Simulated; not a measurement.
# CuCl3: a trial structure relaxed, part 3 of 3

Aim: relax CuCl3 from this start, AlF3 type (R-3c, No. 167), and see where it ends.

DFT PBE, scalar-relativistic, plane waves, PAW. The steps go on from the part before.

## Step 4: Full relaxation

input.yaml reads:

```yaml
crystal:
  lattice:
    - [3.1166164039, 1.7993793197, 5.2877329474]
    - [-3.1166164039, 1.7993793197, 5.2877329474]
    - [0.0, -3.5987586395, 5.2877329474]
  atoms:
    - { symbol: Cu, position: [0.0, 0.0, 0.0] }
    - { symbol: Cu, position: [0.5, 0.5, 0.5] }
    - { symbol: Cl, position: [0.6292080573, 0.8707919427, 0.25] }
    - { symbol: Cl, position: [0.25, 0.6292080573, 0.8707919427] }
    - { symbol: Cl, position: [0.8707919427, 0.25, 0.6292080573] }
    - { symbol: Cl, position: [0.3707919427, 0.1292080573, 0.75] }
    - { symbol: Cl, position: [0.75, 0.3707919427, 0.1292080573] }
    - { symbol: Cl, position: [0.1292080573, 0.75, 0.3707919427] }
basis:
  ecutwfc: 420
kpoints:
  mp_grid: { grid: [6, 6, 6] }
hamiltonian:
  xc: pbe
scf:
  occupations: { method: gaussian, width: 0.1 }
output:
  forces: true
  stress: true
  eigenvalues: true
relax:
  adjacent_minimum: "off"
  f_tol: 0.01
  max_steps: 80
  cell: { stress_tol: 0.05 }
```

The run is started by

```sh
$ dft run input.yaml --threads 1 --pin off --max-ram 2560MiB --backend cpu --events-out ev --progress --plain --runs-dir out
```

The log of the run:

```text
Warning: RAYON_NUM_THREADS=1 ignored (pool sized by the plan → 1); use --threads N
Engine: dft, x86_64-unknown-linux-gnu
Pseudopotentials: kind: paw
Pseudopotential: Cu, paw, valence charge 19, recommended cutoff 420 eV (normal), Cu.paw
Pseudopotential: Cl, paw, valence charge 7, recommended cutoff 420 eV (normal), Cl.paw
Functional definition: PBE
  parameter kappa = 0.804
  parameter beta = 0.06672455060314922
  exchange = pbe_x(kappa = kappa, mu = beta*pi^2/3)
  correlation = pbe_c(beta = beta)
Crystal: 8 atoms, lattice volume = 177.921 Å³
Basis set: ecut = 420 eV, 3491 PW (Γ), exchange–correlation on 90×90×90 points (8 copies of the dense FFT grid, shifted against one another)
Bands: 48, of which v1, the nominal top of the filled ones, is band 40 counted from 1 (39 counted from 0)
Symmetry: 12 space group operations
Space group: R-3c (ITA 167), of the structure as read, at distance tolerance 5.6e-5 Å
k-points: 32 of 216
Non-local potential: Cu, projectors of the file, l = 0: 3, l = 1: 2, l = 2: 3, l = 3: 1
Non-local potential: Cl, projectors of the file, l = 0: 2, l = 1: 2, l = 2: 2
PAW form: soft (Blöchl's): semilocal exchange-correlation on the pseudo side does not see the compensation charge
PAW one-centre angular grid: Cu, 590 points (default); XC on 64 Gauss nodes
PAW one-centre angular grid: Cl, 110 points (default); XC on 64 Gauss nodes
Initial density: superposition of atomic densities (neutral atoms: chi_scale 0, normalization atom), corrected by the library's trained network
Initial wavefunctions: pseudopotential atomic-orbital guess
Functional: x = pbe(κ = 0.804, μ = 0.2195149727645171), c = pbe(β = 0.06672455060314922)
SCF iter   1: F=—  HF=-19729.047140 eV  |F-HF|=—  |Δ(HF+E_count)|=         —  Δρ=3.45e-3  dr2=1.67e-2  ethr=1.77e-3  ⟨swp⟩=8.5  Hψ=6940  notcnv=0  defer=28
preconditioner: auto → LDOS  [metal: Δε(μ)=0.023 eV  Ē_g=10.482 eV  σ=0.100 eV  W_gap=0.13  n_scr=52 (ndim 8)  ℏωp=22.3 eV  f_vac=0.107  D(μ)=6.05/eV (n_scr^D=58)  β→1.0]
SCF iter   2: F=—  HF=-19729.046332 eV  |F-HF|=—  |Δ(HF+E_count)|=   8.07e-4  Δρ=1.26e-3  dr2=1.92e-3  ethr=2.09e-5  ⟨swp⟩=2.0  Hψ=2804  notcnv=0  defer=36
SCF iter   3: F=—  HF=-19729.046089 eV  |F-HF|=—  |Δ(HF+E_count)|=   2.43e-4  Δρ=3.87e-4  dr2=3.97e-4  ethr=2.40e-6  ⟨swp⟩=2.0  Hψ=2511  notcnv=0  defer=36
SCF iter   4: F=—  HF=-19729.046083 eV  |F-HF|=—  |Δ(HF+E_count)|=   6.62e-6  Δρ=7.54e-4  dr2=8.67e-4  ethr=4.96e-7  ⟨swp⟩=2.0  Hψ=2703  notcnv=0  defer=36
SCF iter   5: F=—  HF=-19729.046005 eV  |F-HF|=—  |Δ(HF+E_count)|=   7.79e-5  Δρ=4.88e-4  dr2=3.64e-4  ethr=4.96e-7  ⟨swp⟩=1.0  Hψ=1479  notcnv=0  defer=36
SCF iter   6: F=—  HF=-19729.045972 eV  |F-HF|=—  |Δ(HF+E_count)|=   3.27e-5  Δρ=1.57e-4  dr2=3.14e-5  ethr=4.55e-7  ⟨swp⟩=1.0  Hψ=1479  notcnv=0  defer=36
SCF iter   7: F=—  HF=-19729.046090 eV  |F-HF|=—  |Δ(HF+E_count)|=   1.18e-4  Δρ=1.64e-5  dr2=3.17e-7  ethr=3.92e-8  ⟨swp⟩=2.4  Hψ=1990  notcnv=0  defer=36
SCF iter   8: F=-19729.046090 eV  HF=-19729.046090 eV  |F-HF|=5.37e-9  |Δ(HF+E_count)|=   2.24e-7  Δρ=3.35e-6  dr2=1.70e-8  ethr=1.25e-10  ⟨swp⟩=11.4  Hψ=6664  notcnv=0
SCF 1 converged in 8 iterations: F = -19729.046090 eV  dr2 = 1.70e-8
relax step   1: F+E_penalty+E_count = -19729.04609031 eV  Δ(F+E_penalty+E_count) = +0.000e0 eV  max|allowed force component| = 7.840e-3 eV/Å  Δτ_max = 0.0000 Å  P = -0.167 GPa  Ω = 177.921 Å³  (8 SCF iters, dr2 threshold 1.00e-7 eV, accepted)
Crystal: 8 atoms, lattice volume = 177.028 Å³
Basis set: ecut = 420 eV, 3485 PW (Γ), exchange–correlation on 90×90×90 points (8 copies of the dense FFT grid, shifted against one another)
Initial density: handed on by an earlier stage of this run
Initial wavefunctions: those handed on with the density
iter 1 solved again at ethr=9.70e-7 eV; its pass at ethr=3.10e-3 eV (dr2=7.76e-4 eV) is discarded
SCF iter   1: F=—  HF=-19729.047660 eV  |F-HF|=—  |Δ(HF+E_count)|=         —  Δρ=6.44e-4  dr2=5.88e-4  ethr=9.70e-7  ⟨swp⟩=2.7  Hψ=7276  notcnv=0
preconditioner: auto → LDOS  [metal: Δε(μ)=0.022 eV  Ē_g=10.509 eV  σ=0.100 eV  W_gap=0.12  n_scr=52 (ndim 8)  ℏωp=22.3 eV  f_vac=0.104  D(μ)=6.15/eV (n_scr^D=58)  β→1.0]
SCF iter   2: F=—  HF=-19729.047594 eV  |F-HF|=—  |Δ(HF+E_count)|=   6.59e-5  Δρ=3.46e-4  dr2=1.74e-4  ethr=7.34e-7  ⟨swp⟩=2.0  Hψ=2557  notcnv=0
SCF iter   3: F=—  HF=-19729.047644 eV  |F-HF|=—  |Δ(HF+E_count)|=   5.00e-5  Δρ=7.37e-5  dr2=6.43e-6  ethr=2.18e-7  ⟨swp⟩=2.0  Hψ=2487  notcnv=0
SCF iter   4: F=—  HF=-19729.047644 eV  |F-HF|=—  |Δ(HF+E_count)|=   7.03e-7  Δρ=7.77e-5  dr2=8.21e-6  ethr=8.04e-9  ⟨swp⟩=2.0  Hψ=2824  notcnv=0
SCF iter   5: F=—  HF=-19729.047643 eV  |F-HF|=—  |Δ(HF+E_count)|=   5.90e-7  Δρ=4.64e-5  dr2=2.92e-6  ethr=8.04e-9  ⟨swp⟩=1.0  Hψ=1536  notcnv=0
SCF iter   6: F=—  HF=-19729.047643 eV  |F-HF|=—  |Δ(HF+E_count)|=   2.47e-7  Δρ=1.76e-5  dr2=4.07e-7  ethr=3.65e-9  ⟨swp⟩=1.0  Hψ=1536  notcnv=0
SCF iter   7: F=-19729.047643 eV  HF=-19729.047643 eV  |F-HF|=8.08e-10  |Δ(HF+E_count)|=   4.51e-8  Δρ=1.30e-6  dr2=1.62e-9  ethr=3.01e-10  ⟨swp⟩=5.1  Hψ=5259  notcnv=0
SCF 2 converged in 7 iterations: F = -19729.047643 eV  dr2 = 1.62e-9
relax step   2: F+E_penalty+E_count = -19729.04764284 eV  Δ(F+E_penalty+E_count) = -1.553e-3 eV  max|allowed force component| = 6.619e-3 eV/Å  Δτ_max = 0.0078 Å  P = -0.053 GPa  Ω = 177.028 Å³  energy of the carried Pulay correction = +1.062e-4 eV  (7 SCF iters, dr2 threshold 2.41e-7 eV, accepted)
Crystal: 8 atoms, lattice volume = 176.215 Å³
Basis set: ecut = 420 eV, 3473 PW (Γ), exchange–correlation on 90×90×90 points (8 copies of the dense FFT grid, shifted against one another)
iter 1 solved again at ethr=1.57e-6 eV; its pass at ethr=3.10e-3 eV (dr2=1.26e-3 eV) is discarded
SCF iter   1: F=—  HF=-19729.048335 eV  |F-HF|=—  |Δ(HF+E_count)|=         —  Δρ=8.22e-4  dr2=9.76e-4  ethr=1.57e-6  ⟨swp⟩=2.7  Hψ=7088  notcnv=0
preconditioner: auto → LDOS  [metal: Δε(μ)=0.016 eV  Ē_g=10.515 eV  σ=0.100 eV  W_gap=0.09  n_scr=50 (ndim 8)  ℏωp=22.4 eV  f_vac=0.102  D(μ)=6.10/eV (n_scr^D=58)  β→1.0]
SCF iter   2: F=—  HF=-19729.048225 eV  |F-HF|=—  |Δ(HF+E_count)|=   1.10e-4  Δρ=4.29e-4  dr2=2.53e-4  ethr=1.22e-6  ⟨swp⟩=2.1  Hψ=2525  notcnv=0
SCF iter   3: F=—  HF=-19729.048154 eV  |F-HF|=—  |Δ(HF+E_count)|=   7.08e-5  Δρ=8.23e-5  dr2=1.52e-5  ethr=3.16e-7  ⟨swp⟩=2.0  Hψ=2488  notcnv=0
SCF iter   4: F=—  HF=-19729.048277 eV  |F-HF|=—  |Δ(HF+E_count)|=   1.22e-4  Δρ=1.35e-4  dr2=2.54e-5  ethr=1.90e-8  ⟨swp⟩=2.0  Hψ=2760  notcnv=0
SCF iter   5: F=—  HF=-19729.048275 eV  |F-HF|=—  |Δ(HF+E_count)|=   1.76e-6  Δρ=8.16e-5  dr2=9.04e-6  ethr=1.90e-8  ⟨swp⟩=1.0  Hψ=1536  notcnv=0
SCF iter   6: F=—  HF=-19729.048274 eV  |F-HF|=—  |Δ(HF+E_count)|=   8.93e-7  Δρ=2.19e-5  dr2=6.15e-7  ethr=1.13e-8  ⟨swp⟩=1.0  Hψ=1536  notcnv=0
SCF iter   7: F=-19729.048274 eV  HF=-19729.048274 eV  |F-HF|=1.50e-9  |Δ(HF+E_count)|=   6.28e-8  Δρ=1.13e-6  dr2=1.08e-9  ethr=5.81e-11  ⟨swp⟩=3.8  Hψ=5935  notcnv=0
SCF 3 converged in 7 iterations: F = -19729.048274 eV  dr2 = 1.08e-9
relax step   3: F+E_penalty+E_count = -19729.04827393 eV  Δ(F+E_penalty+E_count) = -6.311e-4 eV  max|allowed force component| = 7.112e-4 eV/Å  Δτ_max = 0.0092 Å  P = +0.021 GPa  Ω = 176.215 Å³  energy of the carried Pulay correction = +2.032e-4 eV  (7 SCF iters, dr2 threshold 4.65e-8 eV, accepted)
Initial wavefunctions: pseudopotential atomic-orbital guess (no wavefunctions were taken with the density)
iter 1 solved again at ethr=6.01e-7 eV; its pass at ethr=3.10e-3 eV (dr2=4.81e-4 eV) is discarded
SCF iter   1: F=—  HF=-19729.047954 eV  |F-HF|=—  |Δ(HF+E_count)|=         —  Δρ=1.15e-5  dr2=3.45e-8  ethr=6.01e-7  ⟨swp⟩=3.1  Hψ=10577  notcnv=0
eigensolver tolerance schedule: the retry pair's looser diagonalisation over-reported the residual by 13925.39 of it (diagonalisation noise at an unbounded share of the residual, at the tolerance the schedule requests for it); recorded, not acted on — ethr = c·dr2/N_el stays at c = 1.0e-1
preconditioner: auto → LDOS  [metal: Δε(μ)=0.019 eV  Ē_g=10.514 eV  σ=0.100 eV  W_gap=0.11  n_scr=50 (ndim 8)  ℏωp=22.4 eV  f_vac=0.103  D(μ)=6.08/eV (n_scr^D=58)  β→1.0]
SCF iter   2: F=—  HF=-19729.048064 eV  |F-HF|=—  |Δ(HF+E_count)|=   1.10e-4  Δρ=4.91e-5  dr2=2.92e-6  ethr=4.32e-11  ⟨swp⟩=3.2  Hψ=3752  notcnv=0
SCF iter   3: F=—  HF=-19729.048064 eV  |F-HF|=—  |Δ(HF+E_count)|=   3.19e-7  Δρ=2.56e-5  dr2=8.89e-7  ethr=4.32e-11  ⟨swp⟩=2.0  Hψ=2847  notcnv=0
SCF iter   4: F=—  HF=-19729.048064 eV  |F-HF|=—  |Δ(HF+E_count)|=   7.61e-8  Δρ=1.25e-5  dr2=1.81e-7  ethr=4.32e-11  ⟨swp⟩=2.0  Hψ=2370  notcnv=0
SCF iter   5: F=—  HF=-19729.048064 eV  |F-HF|=—  |Δ(HF+E_count)|=   2.82e-8  Δρ=5.74e-7  dr2=4.42e-10  ethr=4.32e-11  ⟨swp⟩=2.0  Hψ=2823  notcnv=0
SCF iter   6: F=-19729.048064 eV  HF=-19729.048064 eV  |F-HF|=3.64e-12  |Δ(HF+E_count)|=  2.76e-10  Δρ=1.26e-7  dr2=1.26e-11  ethr=1.00e-12  ⟨swp⟩=5.3  Hψ=6268  notcnv=0
SCF 4 converged in 6 iterations: F = -19729.048064 eV  dr2 = 1.26e-11
relax step   4: F+E_penalty+E_count = -19729.04806355 eV  Δ(F+E_penalty+E_count) = +2.104e-4 eV  max|allowed force component| = 7.164e-4 eV/Å  Δτ_max = 0.0000 Å  P = +0.021 GPa  Ω = 176.215 Å³  stress off target by 2.56e-2 GPa  SCF on the basis re-selected at this cell (its energy is not comparable with the rows above)  (6 SCF iters)
basis re-selected at this cell: Δ(F+E_penalty+E_count) = +2.104e-4 eV, ΔP = +0.001 GPa vs the last step (what re-selecting the basis moved, of the pressure what is left beyond the Pulay correction that the steps carried, after the strain that the cell walked since its last selection, with what the two solves' SCF thresholds leave and, on support functions, any second-order correction that the steps lacked; it is no measure of the basis error at this ecutwfc). This SCF's stress stands 2.56e-2 GPa from its target on what of the cell is left free (relax.cell.stress_tol is 5.00e-2 GPa) and its largest allowed force component is 7.16e-4 eV/Å (relax.f_tol is 1.00e-2 eV/Å): within both
SCF converged after 6 iterations
Free energy (F): -19729.048064 eV
Harris-Foulkes:  -19729.048064 eV  (|F-HF|=3.64e-12)
Internal energy: -19729.017687 eV  (E = F + TS)
E sigma→0 (E₀):  -19729.032875 eV
Entropy (-TS):   -0.030377 eV (-3.797 meV/atom)
Fermi energy:    3.277043 eV
--- Per-component energies (eV) ---
  E_band       = -1314.886299
  E_kinetic    = 1552.475849
  E_local      = -14485.635791  (includes V_loc(G=0)·N_el)
  E_nonlocal   = 945.679071
  E_hartree    = 6248.221833
  E_xc         = -814.917127
  E_vxc        = -954.037165  (∫ρ·V_xc dr)
  E_paw        = -7273.193823  (= ΣΔE_a)
  E_vpaw       = -869.813289  (= ΣTr[D̂ρ^β])
  E_aug_tail   = 0.001136  (compensation charges beyond the density's cutoff)
  E_ewald      = -5901.648836
  E_smearing   = -0.030377  (= −TS)
  E_closure    = 0.000000  (closes the sum)
  Σ components = -19729.048064   (vs F -19729.048064, Δ=0.00e0)
--- Forces (eV/Å), atoms counted from 1 ---
  atom   1  Cu     0.00000000    -0.00000000     0.00000000
  atom   2  Cu     0.00000000     0.00000000    -0.00000000
  atom   3  Cl    -0.00071643     0.00000000    -0.00000000
  atom   4  Cl     0.00035821    -0.00062045    -0.00000000
  atom   5  Cl     0.00035821     0.00062045     0.00000000
  atom   6  Cl     0.00071643    -0.00000000     0.00000000
  atom   7  Cl    -0.00035821     0.00062045     0.00000000
  atom   8  Cl    -0.00035821    -0.00062045    -0.00000000
  max |Σ_I F_I| component: 1.36e-17 eV/Å
--- Stress (GPa, compression-positive) ---
        0.025631       0.000000       0.000000
        0.000000       0.025631       0.000000
        0.000000       0.000000       0.012931
  P = ⅓ Tr σ = 0.0214 GPa (0.214 kbar)
--- Band table (eV; the first three rows and the last of 32) ---
  k-point 0: bands = ["-109.3868", "-109.3867", "-66.7576", "-66.7576", "-66.7576", "-66.7576", "-66.7096", "-66.7096", "-11.5496", "-10.4650", "-10.4650", "-10.3385", "-10.2644", "-10.2644", "-2.6215", "-0.9411", "-0.9411", "-0.6901", "-0.6901", "-0.4743", "-0.4743", "-0.3676", "-0.0445", "0.6915", "0.6915", "0.7179", "0.7893", "0.7893", "1.3964", "1.7449", "1.7885", "1.9703", "1.9703", "2.5552", "2.5552", "2.7787", "2.7787", "3.0616", "3.0616", "3.1165", "4.0230", "4.0230", "7.9198", "10.6506", "11.0223", "11.3095", "11.3095", "12.6976"]
  k-point 1: bands = ["-109.3867", "-109.3867", "-66.7576", "-66.7576", "-66.7576", "-66.7576", "-66.7096", "-66.7096", "-11.4859", "-10.5460", "-10.4600", "-10.3446", "-10.2755", "-10.2658", "-2.4916", "-0.9203", "-0.9129", "-0.8411", "-0.7205", "-0.4580", "-0.4269", "-0.2484", "-0.1558", "0.6246", "0.6599", "0.6788", "0.8900", "0.9567", "1.4521", "1.7968", "1.8691", "2.0198", "2.0325", "2.3766", "2.5660", "2.5688", "2.6857", "2.9848", "3.0831", "3.2031", "3.8867", "3.9092", "8.1301", "10.8486", "11.0348", "11.1580", "11.7597", "12.3989"]
  k-point 2: bands = ["-109.3867", "-109.3867", "-66.7576", "-66.7576", "-66.7576", "-66.7576", "-66.7096", "-66.7096", "-11.3064", "-10.7658", "-10.4407", "-10.3604", "-10.2933", "-10.2725", "-2.1434", "-1.2251", "-0.8615", "-0.8598", "-0.7109", "-0.5087", "-0.2609", "-0.1606", "-0.0233", "0.4202", "0.4769", "0.5287", "1.1971", "1.2331", "1.5385", "1.8089", "1.8790", "1.9531", "2.1363", "2.2710", "2.4308", "2.5470", "2.6723", "2.8813", "3.1003", "3.2736", "3.5190", "3.6510", "8.5813", "10.1034", "11.5843", "11.9385", "12.0769", "12.3834"]
  k-point 31: bands = ["-109.3867", "-109.3867", "-66.7576", "-66.7576", "-66.7576", "-66.7576", "-66.7096", "-66.7096", "-11.0094", "-11.0094", "-10.3714", "-10.3714", "-10.3714", "-10.3714", "-1.3527", "-1.3527", "-0.8128", "-0.8128", "-0.8128", "-0.8128", "0.1486", "0.1486", "0.1486", "0.1486", "0.2249", "0.2249", "1.5149", "1.5149", "1.5149", "1.5149", "1.8541", "1.8541", "1.9781", "1.9781", "2.5911", "2.5911", "2.5911", "2.5911", "3.1975", "3.1975", "3.1975", "3.1975", "9.5906", "9.5906", "11.9482", "11.9482", "13.4356", "13.4356"]
--- Relaxed structure (3 steps of the walk, 3 accepted, 1 SCFs on fresh bases) ---
  F+E_penalty+E_count = -19729.04806355 eV   max|allowed force component| = 7.164e-4 eV/Å   (the final SCF, on the basis selected at the relaxed cell)
  cell:  # Å, volume = 176.2152 Å³
    - [3.1156805583813574, 1.7988390090738435, 5.240189332089565]
    - [-3.1156805583813574, 1.7988390090738435, 5.240189332089565]
    - [8.485084149497967e-34, -3.5976780181972376, 5.240189332072556]
  atoms:
    - { symbol: Cu, position: [-6.491491202373076e-20, 4.6606809901893885e-21, 6.025423103336228e-20] }
    - { symbol: Cu, position: [0.5000000000000001, 0.5000000000000001, 0.5] }
    - { symbol: Cl, position: [0.6264738053177239, 0.8735261946822763, 0.2500000000000001] }
    - { symbol: Cl, position: [0.2500000000000002, 0.626473805317724, 0.8735261946822761] }
    - { symbol: Cl, position: [0.8735261946822762, 0.25, 0.6264738053177236] }
    - { symbol: Cl, position: [0.37352619468227616, 0.1264738053177239, 0.7499999999999999] }
    - { symbol: Cl, position: [0.75, 0.3735261946822762, 0.1264738053177239] }
    - { symbol: Cl, position: [0.1264738053177239, 0.75, 0.3735261946822761] }
```

Run time: 82 s. Hardware: 1 thread of Intel Xeon Platinum 8259CL at 2.50GHz (Skylake/Cascade Lake), shared host; peak memory 0.62 GiB.

Relaxation path:

```
step  E - E(step 1) (eV/cell)  largest force component (eV/Å)  pressure (GPa)  volume (Å³)
   1                   0.0000                          0.0078           -0.17       177.92
   2                  -0.0016                          0.0066           -0.05       177.03
   3                  -0.0022                          0.0007            0.02       176.22
   4                  -0.0020                          0.0007            0.02       176.22
```

Step 1 is the start. Step 4 repeats the geometry before it on a plane-wave basis chosen anew for that cell, so its energy need not be comparable with the rows above.

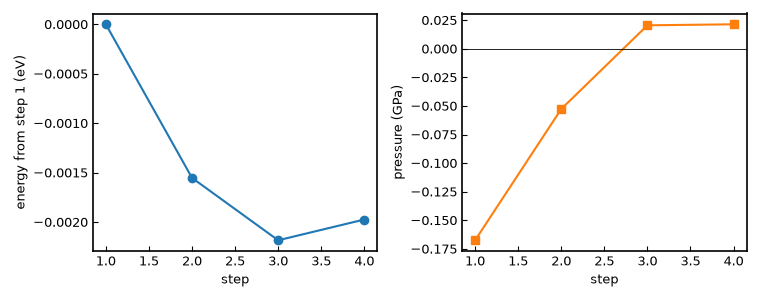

Energy and pressure along the relaxation.

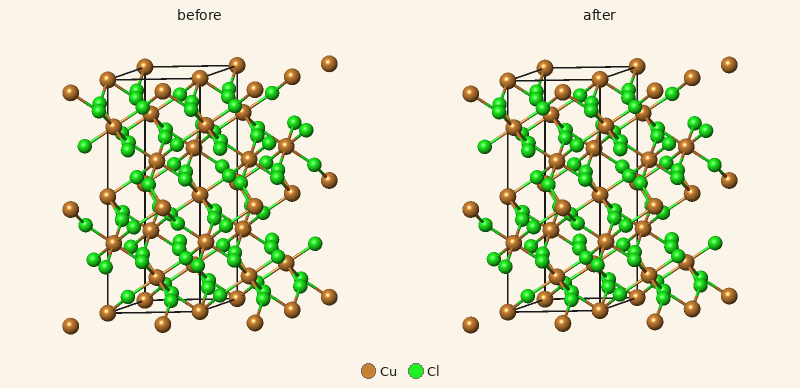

The structure before (left) and after (right) the relaxation, drawn at the same scale.

Lengths and angles in the start's conventional setting:

|  | before | after | change |
| --- | --- | --- | --- |
| a (Å) | 6.233 | 6.231 | 0.0 % |
| b (Å) | 6.233 | 6.231 | 0.0 % |
| c (Å) | 15.863 | 15.721 | -0.9 % |
| volume (Å³/atom) | 22.24 | 22.03 | -1.0 % |
| shortest distance (Å) | 2.356 | 2.355 | -0.1 % |
| space group (0.01 Å) | R-3c | R-3c | same |

The run keeps the 12 symmetry operations of the start, so it could not have lowered the symmetry.

## Step 5: A further run, with the input changed

input.yaml reads:

```yaml
crystal:
  lattice:
    - [3.1156805584, 1.7988390091, 5.2401893321]
    - [-3.1156805584, 1.7988390091, 5.2401893321]
    - [0.0, -3.5976780182, 5.2401893321]
  atoms:
    - { symbol: Cu, position: [0.0, 0.0, 0.0], spin: 2.0 }
    - { symbol: Cu, position: [0.5, 0.5, 0.5] }
    - { symbol: Cl, position: [0.6264738053, 0.8735261947, 0.25] }
    - { symbol: Cl, position: [0.25, 0.6264738053, 0.8735261947] }
    - { symbol: Cl, position: [0.8735261947, 0.25, 0.6264738053] }
    - { symbol: Cl, position: [0.3735261947, 0.1264738053, 0.75] }
    - { symbol: Cl, position: [0.75, 0.3735261947, 0.1264738053] }
    - { symbol: Cl, position: [0.1264738053, 0.75, 0.3735261947] }
basis:
  ecutwfc: 420
kpoints:
  mp_grid: { grid: [6, 6, 6] }
hamiltonian:
  xc: pbe
scf:
  occupations: { method: gaussian, width: 0.1 }
  max_iter: 80
output:
  forces: true
  eigenvalues: true
  stress: true
```

The run is started by

```sh
$ dft run input.yaml --threads 1 --pin off --max-ram 2560MiB --backend cpu --events-out ev --progress --plain --runs-dir out
```

The log of the run:

```text
Error: inconsistent input (magnetization.spin_polarized): false but per-atom `spin:`, `per_species`, `initial_magnetization`, `magnetic_field`, or `spin_locking` is set
```

Run time: 0.04 s. Hardware: 1 thread of Intel Xeon Platinum 8259CL at 2.50GHz (Skylake/Cascade Lake), shared host; peak memory 0.042 GiB.

## Step 6: Why it ended so

Nothing was computed: the input was turned down at the start. Its message: «inconsistent input (magnetization.spin_polarized): false but per-atom `spin:`, `per_species`, `initial_magnetization`, `magnetic_field`, or `spin_locking` is set»

Starting moments are given, but spin polarisation is off.

What to do: make the spin settings agree.

## Step 7: Results

The summary covers parts 1 to 3. Changes of volume or cell count from the first structure of part 1.

Formation energies count from the elements, computed with the same settings in runs not shown here.

```
                          quantity                                                                        value
               cell (conventional)  a = 6.231 Å, b = 6.231 Å, c = 15.721 Å, α = 90.00°, β = 90.00°, γ = 120.00°
                       space group                                                               R-3c (No. 167)
                            volume                                                                22.03 Å³/atom
                   gap on the mesh                                                                 none (metal)
formation energy from the elements                                                               -0.252 eV/atom
```

**Reading.** The space group stayed R-3c, and from the first guess the volume went from 32.34 to 22.03 Å³/atom. With -0.25 eV/atom it lies under the elements, which doesn't yet make it stable against other compounds of them.
